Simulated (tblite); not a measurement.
**Molecular dynamics, with input and output: C$_{4}$H$_{12}$GeO**

The run: molecular dynamics of C$_{4}$H$_{12}$GeO, SMILES CC[C@@H](C)[O][GeH3]. Method and program: GFN2-xTB Langevin dynamics, gas phase (tblite 0.8.0).

It belongs to a series of runs on one base structure; here: constitutional isomer.

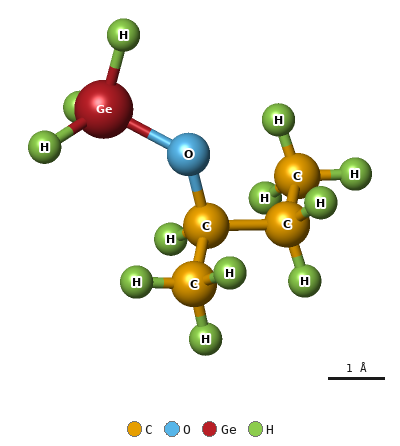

The structure as given in the input (ball-and-stick view, seen at a tilt). Sticks mark near contacts.

The input
```
{"job": {"kind": "md", "xc": "GFN2-xTB", "basis": "xTB", "temperature": 300, "steps": 2000, "every": 50}, "charge": 0, "multiplicity": 1}
C     -1.902206     0.422250     1.096295
C     -1.471658    -0.094243    -0.270457
C      0.019838    -0.438150    -0.305733
C      0.395664    -1.172624    -1.588835
O      0.748793     0.773496    -0.209520
Ge     2.262682     1.014047     0.607757
H     -2.953886     0.697882     1.086118
H     -1.751559    -0.341258     1.857424
H     -1.316632     1.298438     1.364905
H     -2.045057    -0.986581    -0.528318
H     -1.659864     0.669427    -1.026949
H      0.250417    -1.087870     0.552520
H     -0.134463    -2.119245    -1.651891
H      1.467339    -1.364472    -1.603351
H      0.142321    -0.561417    -2.451218
H      2.397963     2.491476     0.503296
H      2.154325     0.522175     2.026865
H      3.387223     0.282986    -0.077231
```

The first line tells a small driver script what to run in tblite; the rest is the geometry in Å.

Launch command:
```bash
OMP_NUM_THREADS=1 python <driver script> task.json out
```

The program's output
```
t/fs     T/K      E/eV
    0.0   254.5   -563.13410
   25.0   174.6   -562.67811
   50.0   222.0   -562.59680
   75.0   221.5   -562.57158
  100.0   286.1   -562.66614
  125.0   244.7   -562.48370
  150.0   247.8   -562.48125
  175.0   345.5   -562.40860
  200.0   374.2   -562.33289
  225.0   343.2   -562.31940
  250.0   396.6   -562.26517
  275.0   506.8   -562.25927
  300.0   432.9   -561.94693
  325.0   344.5   -561.83695
  350.0   483.4   -562.18463
  375.0   528.1   -562.23603
  400.0   469.3   -562.13244
  425.0   415.6   -562.34904
  450.0   340.7   -562.60847
  475.0   357.4   -562.53263
  500.0   251.7   -562.56074
  525.0   286.8   -562.40546
  550.0   211.1   -562.38224
  575.0   334.9   -562.41729
  600.0   306.0   -562.34378
  625.0   346.7   -562.40150
  650.0   354.4   -562.34683
  675.0   253.5   -562.17533
  700.0   412.4   -562.17259
  725.0   399.5   -562.15415
  750.0   390.7   -562.25496
  775.0   338.5   -562.36061
  800.0   309.8   -562.52207
  825.0   267.8   -562.42549
  850.0   267.7   -562.45198
  875.0   337.4   -562.33505
  900.0   338.5   -562.28848
  925.0   305.3   -562.34406
  950.0   394.3   -562.38010
  975.0   449.6   -562.41939
 1000.0   428.8   -562.41021
```

Trajectory as extended XYZ (Å, eV, eV/Å), 6 of the 41 frames kept, from step=0 to step=40
```
18
Properties=species:S:1:pos:R:3:forces:R:3 step=0 time_fs=0.0 energy=-563.13410 temperature=254.5
C    -1.9022    0.4222    1.0963   -0.0003  -0.0006  -0.0026
C    -1.4717   -0.0942   -0.2705   -0.0024  -0.0008  -0.0011
C     0.0198   -0.4382   -0.3057   -0.0053  -0.0010   0.0010
C     0.3957   -1.1726   -1.5888   -0.0018   0.0017  -0.0005
O     0.7488    0.7735   -0.2095   -0.0057  -0.0038   0.0043
Ge    2.2627    1.0140    0.6078    0.0017  -0.0035   0.0002
H    -2.9539    0.6979    1.0861   -0.0009   0.0017   0.0011
H    -1.7516   -0.3413    1.8574   -0.0024  -0.0009  -0.0001
H    -1.3166    1.2984    1.3649    0.0005   0.0005  -0.0016
H    -2.0451   -0.9866   -0.5283    0.0035  -0.0012   0.0013
H    -1.6599    0.6694   -1.0269    0.0017  -0.0039  -0.0014
H     0.2504   -1.0879    0.5525    0.0010   0.0057   0.0022
H    -0.1345   -2.1192   -1.6519   -0.0027  -0.0027  -0.0012
H     1.4673   -1.3645   -1.6034    0.0025   0.0017   0.0072
H     0.1423   -0.5614   -2.4512    0.0030   0.0081  -0.0016
H     2.3980    2.4915    0.5033   -0.0001  -0.0032  -0.0019
H     2.1543    0.5222    2.0269    0.0039  -0.0003  -0.0013
H     3.3872    0.2830   -0.0772    0.0036   0.0026  -0.0037
18
Properties=species:S:1:pos:R:3:forces:R:3 step=8 time_fs=200.0 energy=-562.33289 temperature=374.2
C    -2.1302    0.2317    1.2075    1.0768   0.9450   0.6622
C    -1.5523   -0.1204   -0.1941   -0.5773   0.8038   1.4506
C    -0.0878   -0.4927   -0.2703    0.9549  -1.8355   0.4232
C     0.2544   -1.1852   -1.5889    1.0814   0.1827  -2.1721
O     0.7532    0.6019   -0.0207    0.2965   0.8175  -0.0015
Ge    2.3665    1.1012    0.5306   -0.2231  -0.2265  -0.4927
H    -3.0585    0.7954    1.1102   -0.2776  -0.6178  -0.2182
H    -2.2553   -0.6125    1.9120    0.1779   0.4940  -0.5781
H    -1.4822    1.0306    1.6743   -0.1582  -1.1099  -0.2252
H    -2.1210   -0.9396   -0.5713   -0.4249  -0.4374  -0.5410
H    -1.7463    0.8010   -0.7071    0.1206   0.2175  -0.9820
H     0.0815   -1.3350    0.4285    0.0403   0.4676   0.6935
H    -0.3890   -2.0500   -1.8999    0.2531   1.1172   0.5268
H     1.3108   -1.5749   -1.7100   -0.8939   0.2917   1.0185
H     0.2838   -0.3932   -2.3680   -0.6527  -0.4822   0.0909
H     3.5952    0.7620   -0.3195   -0.4040   0.1317  -0.3926
H     2.3202    2.6071    0.7593   -0.3048  -0.5279  -0.1371
H     2.7066    0.3009    1.7101   -0.0851  -0.2315   0.8748
18
Properties=species:S:1:pos:R:3:forces:R:3 step=16 time_fs=400.0 energy=-562.13244 temperature=469.3
C    -1.8085   -0.1000    1.5912   -1.2099  -0.4010   1.9328
C    -1.5595    0.2768    0.1996    0.7630  -0.7479  -1.1052
C    -0.0786   -0.1208   -0.1462   -2.8018  -0.5754  -0.5190
C     0.0127   -0.3242   -1.6628    2.7772   0.5869  -0.1870
O     0.6169    0.9279    0.4299    1.3489  -0.4573  -1.1422
Ge    2.3895    0.7994    0.2903   -0.1926   0.3218  -0.9220
H    -2.8390    0.1173    1.8315   -0.5223   0.5369   0.2795
H    -1.8061   -1.1860    1.7477    0.8669   0.2378   0.0960
H    -1.1854    0.4916    2.2719    0.0170  -0.6555  -0.0577
H    -2.2492   -0.2679   -0.4344   -0.1493  -0.0377  -0.3452
H    -1.7347    1.3474    0.0917    0.3885  -0.0624  -0.3144
H     0.1666   -1.1608    0.2165   -0.2360   0.9664   0.6228
H    -0.7803   -0.8525   -2.1455   -0.4523  -0.2471   0.2289
H     0.9874   -0.9067   -1.8189   -1.2063   0.6948  -0.2239
H     0.1439    0.6583   -2.1361   -0.1182  -0.2730  -0.0451
H     2.5678    0.0322    1.5049    0.7336  -0.2182   0.9012
H     2.9661   -0.0882   -0.8772   -0.3857   0.5506   0.4690
H     2.6466    2.2566    0.0367    0.3791  -0.2198   0.3315
18
Properties=species:S:1:pos:R:3:forces:R:3 step=24 time_fs=600.0 energy=-562.34378 temperature=306.0
C    -1.6190   -0.4203    1.6303   -2.1109  -0.9095   0.0956
C    -1.4036   -0.4078    0.1273   -4.1336  -0.7251   0.9545
C    -0.0307   -0.4033   -0.3435    0.9197  -0.8047  -0.2410
C    -0.0698   -0.1107   -1.8342   -0.0607  -1.9540   0.5139
O     0.7086    0.5255    0.3996   -0.3126   0.1010  -0.2381
Ge    2.3152    1.0746    0.3617    0.9414  -0.3163   0.4504
H    -2.7086   -0.4237    1.8913    0.4589  -0.2976  -0.6274
H    -1.2247   -1.2860    2.0999    0.6055  -0.8296   0.2558
H    -1.3147    0.4108    2.1651    1.3049   1.7708   0.5364
H    -1.9830   -1.3072   -0.2608    0.9330   0.5615   0.2208
H    -2.0354    0.4079   -0.2357    0.5206   0.4777  -0.2436
H     0.3626   -1.4201   -0.1486    0.2307   0.1661  -0.2070
H    -0.8948   -0.6271   -2.3214   -0.0133   0.0187   0.1196
H     0.8309   -0.4795   -2.2338    1.1985  -0.2166  -0.8587
H    -0.1523    0.9039   -1.9595   -0.2240   2.3164  -0.4372
H     3.2574    0.3897   -0.6230   -0.2833   0.2059  -0.2141
H     2.1219    2.5480    0.1204    0.2728  -0.1527   0.1792
H     2.9059    0.5461    1.6927   -0.2476   0.5880  -0.2593
18
Properties=species:S:1:pos:R:3:forces:R:3 step=32 time_fs=800.0 energy=-562.52207 temperature=309.8
C    -1.8278   -0.5191    1.6390    1.3712   0.2409   1.4812
C    -1.4744   -0.0224    0.2533   -3.4035   0.1954   0.2397
C    -0.1085   -0.2177   -0.2336    1.2651   0.0966  -0.6938
C    -0.1159   -0.2724   -1.7670    0.3365  -2.4214   1.0251
O     0.6534    0.8959    0.1950    0.4265   0.3093  -0.0534
Ge    2.3982    0.9399    0.3455   -0.2348   0.3404   0.4196
H    -2.8759   -0.6879    1.7439   -0.5179  -0.6623  -0.1357
H    -1.1820   -1.3784    1.8782   -0.7353  -0.0474  -0.0266
H    -1.6259    0.2114    2.4552    0.2695  -0.1374  -0.6679
H    -2.2617   -0.4678   -0.4227    1.0058   0.0448   0.2372
H    -1.7499    1.0315    0.2607    0.4063   0.3502  -0.2967
H     0.4178   -1.0792    0.1930   -0.5197  -0.5072  -0.1465
H    -0.8167   -1.0248   -2.1446   -0.1066   0.2846   0.1951
H     0.8529   -0.6345   -2.0575    0.6340   0.2901  -0.4683
H    -0.3408    0.6721   -2.1121   -0.3290   1.7595  -0.9295
H     3.0710    1.8009   -0.6649   -0.0298   0.0587  -0.3997
H     2.4509    1.7030    1.6351    0.2357  -0.2410   0.0462
H     2.9800   -0.4474    0.2684   -0.0739   0.0462   0.1742
18
Properties=species:S:1:pos:R:3:forces:R:3 step=40 time_fs=1000.0 energy=-562.41021 temperature=428.8
C    -1.5652   -1.2817    1.3995   -0.1946  -0.0016   0.2796
C    -1.3938   -0.6920    0.0393    0.8199   0.8567  -1.4220
C     0.0861   -0.3096   -0.3569    0.1146  -0.5245  -0.2898
C     0.0859    0.0891   -1.8519   -2.2944  -0.7613  -0.2532
O     0.5910    0.7168    0.4667   -0.7007   0.6186   0.6979
Ge    2.2681    1.1920    0.4316   -0.3458   1.0961  -0.9904
H    -2.6151   -1.4962    1.6402    0.3222  -0.5729  -0.5032
H    -0.8919   -2.1351    1.3767   -0.3900  -0.2233   0.8117
H    -1.3260   -0.5637    2.1622    0.7696   0.2203   0.3251
H    -1.7347   -1.4260   -0.7210    0.0557   0.5504   0.3211
H    -1.9238    0.2655   -0.0646   -0.1863  -0.3804  -0.0397
H     0.8416   -1.0989   -0.1698   -0.7957  -0.6426  -0.5557
H    -0.3824   -0.6730   -2.5145    0.6779  -0.3098   0.6911
H     1.0117    0.3508   -2.2765    1.2216   0.3155  -0.0394
H    -0.6427    0.8788   -2.0385    0.3411   0.6163   0.5121
H     2.1418    2.3365   -0.6365    0.4996  -0.4391   0.5460
H     2.8150    1.7327    1.7324   -0.3115  -0.2368  -0.1044
H     2.9451    0.0026   -0.1491    0.3970  -0.1816   0.0129
```

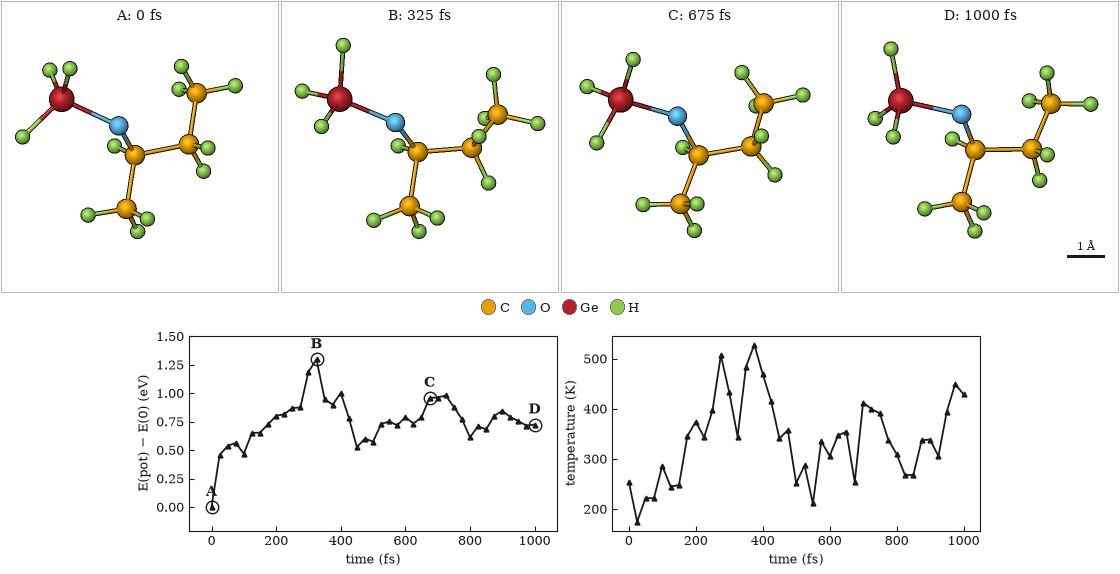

Frames of the molecular dynamics (ball-and-stick, seen at a tilt) above the curves, on which the letters mark them. The trajectory kept here has 41 frames over 1000 fs. The temperature starts at 254 K, ranges from 175 to 528 K and averages 333 K over the second half. The potential energy ends 0.724 eV above its first value. After an unweighted best fit of the last frame on the first, the root-mean-square displacement is 0.75 Å, and H16 has moved furthest (1.88 Å).

Key numbers

- outcome: finished
- mean temperature over the second half: 333 K
- trajectory: 41 frames kept, 1000 fs
- hardware: 1 CPU thread, shared host
- wall time: 41 s
- peak memory: 0.19 GiB
